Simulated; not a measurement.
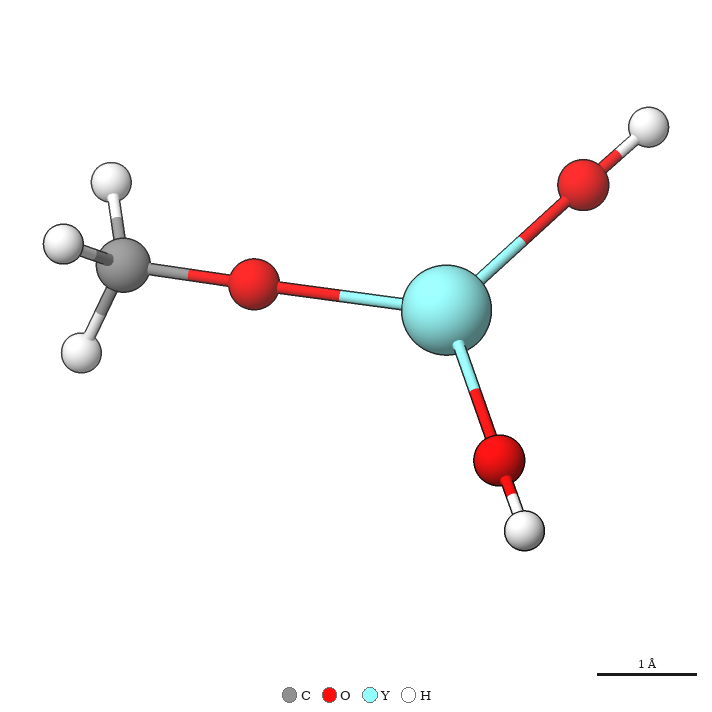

Starting geometry of the run.

Input file:

```yaml
crystal:
  periodic: [false, false, false]
  atoms:
    - {symbol: C, position_ang: [-1.033227, 1.936351, 0.261752]}
    - {symbol: O, position_ang: [-0.394183, 0.719249, 0.102168]}
    - {symbol: Y, position_ang: [0.565490, -1.049872, -0.140187]}
    - {symbol: O, position_ang: [-0.425143, -2.783635, 0.222469]}
    - {symbol: O, position_ang: [2.503968, -1.059677, -0.740655]}
    - {symbol: H, position_ang: [-0.377481, 2.775951, -0.006615]}
    - {symbol: H, position_ang: [-1.353648, 2.087091, 1.301521]}
    - {symbol: H, position_ang: [-1.930589, 2.003470, -0.368139]}
    - {symbol: H, position_ang: [-0.885476, -3.599469, 0.391844]}
    - {symbol: H, position_ang: [3.413389, -1.080560, -1.021257]}
basis:
  gaussian: {orbitals: def2-SVP}
hamiltonian: {xc: {name: PBE}, dispersion: d4}
md: {timestep: 0.5 fs, n_steps: 20, ensemble: nvt_nose_hoover, temperature: 1000, initial_velocities: maxwell_boltzmann, seed: 451}
```

It was started with:

```sh
dft run in.yaml --threads 4 --pin off --events-out ev --progress --plain --max-ram 10444MiB
```

Result (its end):

```
mean field -8293.38258702 eV, -304.7761886162 hartree, gradient 1.4e-5 eV, S^2 0.000000; 1 other end points of the search recorded, 0 dependent functions left out
the calculation of the forces begins
reference -8293.38266037 eV, -304.7761913118 hartree; 23, 23 occupied and 89, 89 virtual orbitals, 1166 factors
md step    20: t =    10.00 fs  T =   619.5 K  F+E_penalty+E_count = -8293.53856382 eV  E_kin = 0.640582 eV  conserved = -8292.89928406 eV  (30 SCF iters, 3 dispersion substeps)
Total energy: -8293.53863717 eV, -304.7819233537 hartree
Atom 0 at    -1.056532     2.009942     0.309980 Å, force    -1.196916    -3.042300    -0.129419 eV/Å
Atom 1 at    -0.472610     0.686426     0.089912 Å, force     0.089443     1.645913     0.353760 eV/Å
Atom 2 at     0.563885    -1.062473    -0.150885 Å, force     1.784413     1.036909    -0.611463 eV/Å
Atom 3 at    -0.427189    -2.734596     0.284992 Å, force    -0.119445    -0.330469    -0.063397 eV/Å
Atom 4 at     2.630841    -1.055604    -0.787816 Å, force    -4.355399     1.213072     0.609793 eV/Å
Atom 5 at    -0.398156     2.870032     0.308093 Å, force     0.981932     0.451730    -0.056764 eV/Å
Atom 6 at    -1.619003     1.967892     1.289712 Å, force     0.254086     0.281677    -0.443615 eV/Å
Atom 7 at    -1.810407     2.120674    -0.507676 Å, force     0.022812     0.419259     0.242741 eV/Å
Atom 8 at    -1.089788    -3.425839     0.301758 Å, force    -0.311790    -0.412922     0.179538 eV/Å
Atom 9 at     3.466305    -1.433748    -0.774896 Å, force     2.850865    -1.262868    -0.081173 eV/Å
Dipole moment:    -0.199247    -0.147526     0.062612 e Å
```

The calculation finished and met its thresholds.

The run behind this (10 atoms in its input) took 28 s of wall time on 4 threads of Arm Neoverse V1. The host was shared with other jobs. The program was a development build.
